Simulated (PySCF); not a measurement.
C₄H₇B₂ClF₂ (SMILES BC[C@H](Cl)C(=C)B(F)F)

```csv
atom,x (Å),y (Å),z (Å)
B,1.5281,0.1547,1.4689
C,1.5247,0.1929,-0.1000
C,0.4180,-0.6012,-0.7903
Cl,0.6866,-0.5797,-2.5735
C,-0.9396,-0.0309,-0.4611
C,-1.3914,1.0719,-1.0642
B,-1.7997,-0.7470,0.6234
F,-1.4930,-1.9205,1.1398
F,-2.9201,-0.2309,1.0894
H,2.2327,0.8872,2.0434
H,0.8685,-0.6087,2.0561
H,2.4911,-0.2048,-0.4305
H,1.5024,1.2203,-0.4722
H,0.4663,-1.6538,-0.5051
H,-2.3481,1.4925,-0.8063
H,-0.8340,1.5670,-1.8434
```

Geometry: GFN2-xTB.

The calculation used PBE0/pcSseg-1, SCF density, gas phase, non-relativistic in PySCF 2.14.0.

What will maps of the electron density and electron localisation function show?

Answer. B–F (1.32 Å): ρ is about 2.3 e/Å³ halfway; the ELF peaks at about 0.85 between the atoms, as expected for a shared but strongly polarised pair.
C–C (1.34 Å): ρ is about 2.3 e/Å³ halfway; the ELF peaks at about 0.95 between the atoms: a short, multiple covalent bond.
C–B (1.56 Å): ρ at the midpoint is about 1.5 e/Å³; the ELF peaks at about 1 between the atoms: a covalent bond.
C–H (1.08 Å): ρ at the midpoint is about 2.1 e/Å³; the ELF climbs to about 1 towards the hydrogen, as it does in any bond to H (an ordinary covalent bond to hydrogen).

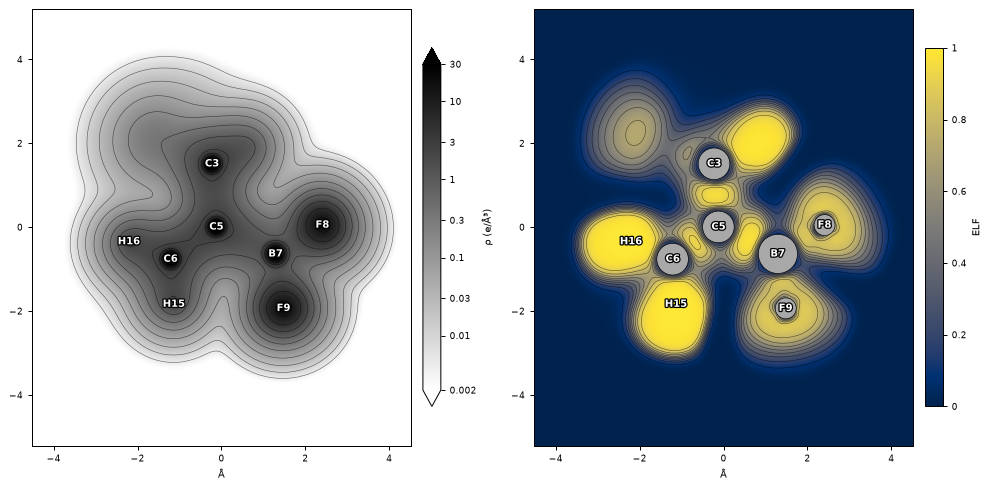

Computed electron density and electron localisation function on the plane of atoms C6, C5 and B7, in this order. Grey discs cover the atomic cores in the ELF map. 

Cost: the PBE0/pcSseg-1 NMR shielding run behind this (16 atoms in its input) took 1.9 min of wall time on one thread of AMD EPYC, with a peak memory of 0.85 GiB. The host was shared with other jobs, which can slow a run.
